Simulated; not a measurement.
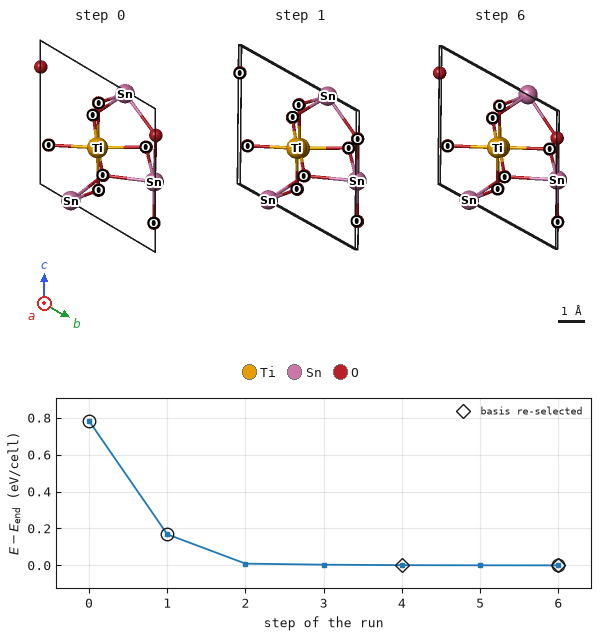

Frames of a relaxation of solid TiSn₃O₈ (a generated structure, set up in P1) (coarse preliminary run), marked on the history of the run. The picture is a ball-and-stick view of the cell of the calculation, seen along the a axis.

Theory: DFT PBE, scalar-relativistic, plane waves, PAW.

Input file:
```yaml
crystal:
  lattice:
    - [-3.1970097336, -3.3476549337, 3.2786943674]
    - [-3.2094468657, 3.4298645497, -3.2082931914]
    - [3.2844185167, -3.5681155124, -3.4167275359]
  atoms:
    - { symbol: Ti, position: [0.9955852382, 0.4979219924, 0.4891278663] }
    - { symbol: Sn, position: [0.2699611407, 0.2649925697, 0.0087832427] }
    - { symbol: Sn, position: [0.7273117032, 0.7380400422, -0.019725151] }
    - { symbol: Sn, position: [0.4903722997, -0.0094130043, 0.4868797288] }
    - { symbol: O, position: [0.2365016367, 0.5460099517, 0.3187844181] }
    - { symbol: O, position: [0.7663033329, 0.0734539922, 0.3051555996] }
    - { symbol: O, position: [0.6979457368, 0.5064357253, 0.1971450278] }
    - { symbol: O, position: [0.1844388496, 0.9881386999, 0.1973438825] }
    - { symbol: O, position: [0.2354266071, 0.9207243795, 0.6947832535] }
    - { symbol: O, position: [0.7710753595, 0.4623482403, 0.6992591729] }
    - { symbol: O, position: [0.3083591518, 0.5064902718, 0.8052815073] }
    - { symbol: O, position: [0.816718944, 0.0048571393, 0.8171814516] }
basis:
  ecutwfc: 420
kpoints:
  mp_grid: { grid: [4, 4, 4] }
hamiltonian:
  xc: pbe
scf:
  occupations: { method: gaussian, width: 0.1 }
  lower_state_search: "off"
output:
  forces: true
  stress: true
  eigenvalues: true
relax:
  adjacent_minimum: "off"
  f_tol: 0.025
  max_steps: 60
  cell: { stress_tol: 0.25 }
```

Launched with:
```bash
dft run input.yaml --threads 4 --pin off --max-ram 8192MiB --backend cpu --events-out ev --progress --plain --runs-dir out
```

### What happens along the run?

Sn3 moves most relative to the cell: 0.11 Å along [2 1 2]. Largest moves by element: Sn 0.11 Å, O 0.08 Å, Ti 0.05 Å. The volume changes by −1.0 %, with a 5.673 → 5.739 Å (+1.2 %), b 5.688 → 5.739 Å (+0.9 %), c 5.932 → 5.742 Å (−3.2 %), α 110.5° → 107.8°, β 106.9° → 107.9°, γ 111.3° → 112.8°. Near-neighbour distances that change, for instance: Sn4–O12 2.225 → 2.054 Å, Sn2–O8 2.227 → 2.074 Å, Sn3–O11 1.948 → 2.081 Å, Ti1–O11 2.147 → 2.025 Å. Among the angles between lasting bonds that change: O7–Sn3–O12 171.6° → 179.1°, Sn2–O5–Sn4 118.5° → 125.3°, O7–Sn3–O8 93.4° → 99.8°. The space group (tolerance 0.01 Å) goes from P1 (No. 1) to Immm (No. 71). Over 4 accepted moves (6 points after the start) the energy falls by 0.784 eV per cell of the calculation. The largest force component goes from 2.5 to 0.0044 eV/Å. Pressure: 0.43 GPa at the start and 0.02 GPa at the end. The SCF was repeated twice at an unchanged geometry on a basis and grid sized afresh for the cell, which shifted the energy by 2.7 meV per cell of the calculation at most. Energy changes below include the shifts from bases selected anew. From step 0 to 1: O12 moves most (0.11 Å), volume −0.7 %, energy −0.615 eV per cell of the calculation. From step 1 to 6: Sn3 moves most (0.08 Å), volume −0.3 %, energy −0.168 eV per cell of the calculation.

```csv
step,"E − E(0), meV/atom","largest force component, eV/Å","pressure, GPa","volume, Å³/atom",note
0,0.00,2.5078,0.43,12.222,
1,-51.28,1.0391,0.32,12.137,
2,-64.54,0.1980,0.41,12.079,
3,-65.00,0.0216,-0.03,12.105,
4,-65.23,0.0243,-0.02,12.105,"same geometry, new basis"
5,-65.29,0.0043,0.02,12.106,
6,-65.31,0.0044,0.02,12.106,"same geometry, new basis"
```

Timing: the PBE cell relaxation behind this (12 atoms in its input) needed 66 s of wall time on 4 threads of Arm Neoverse V2, with a peak memory of 0.66 GiB. The host was shared, so the time is rough. The program was a development build.
